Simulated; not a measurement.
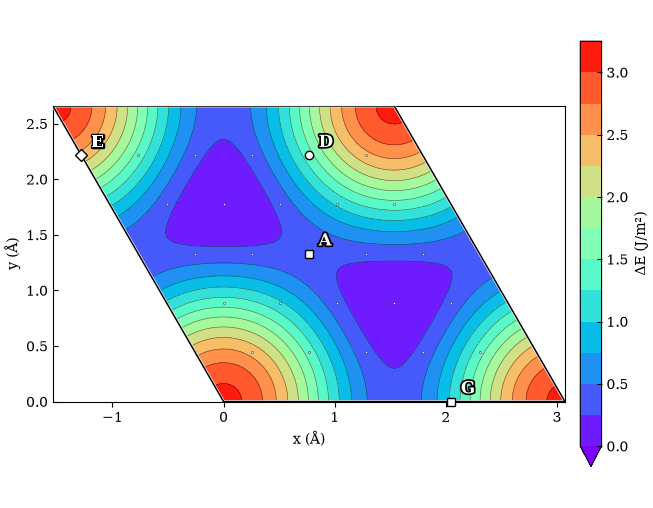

A bilayer of two Ta₂N sheets of the M2X type, the upper one turned by 180 degrees about the normal (6 atoms in the cell). The upper layer of a bilayer is slid over the lower one; relaxed at each slide: the heights of all atoms; the origin of the map has Ta5 above Ta1. Places are given modulo a cell vector. The map is drawn in real space over the plane of the slide. The scan uses a 6 × 6 grid; 7 points were computed and 29 follow by symmetry. Energies are in J/m², from the lowest grid point. Theory: DFT PBE+D3(BJ), scalar-relativistic, plane waves, PAW. Settings: cutoff 420 eV, k-mesh 12×12×1, gaussian smearing 0.1 eV, no spin polarisation.

Drawn: filled contours, dots at the grid points, the outline of one cell of the plane, lettered points. Between grid points the surface is interpolated.

Is G the lowest point of the computed grid?

No. G lies 1.04 J/m² above the lowest grid point, which is at (2/6, 4/6) of the cell vectors.

What kind of point is each of A, D, G: minimum, saddle, maximum or slope?

A: saddle point; D: on a slope; G: on a slope. (In these two coordinates alone; a stationary point may lie a little off the grid point.)

Rank the lettered points by energy, lowest first.

A (0.32 J/m²), G (1.04 J/m²), D (1.40 J/m²), E (2.41 J/m²).

PAW datasets: the set soft_1.

Cost: a run of the calculation behind this (6 atoms in its input) took 21 min on one thread of Arm Neoverse V2. Command: `dft run input.yaml --threads 1 --pin off --max-ram 3072MiB --backend cpu --events-out ev --progress --plain --runs-dir out`. The host was shared, so the time is rough. The program was a development build.
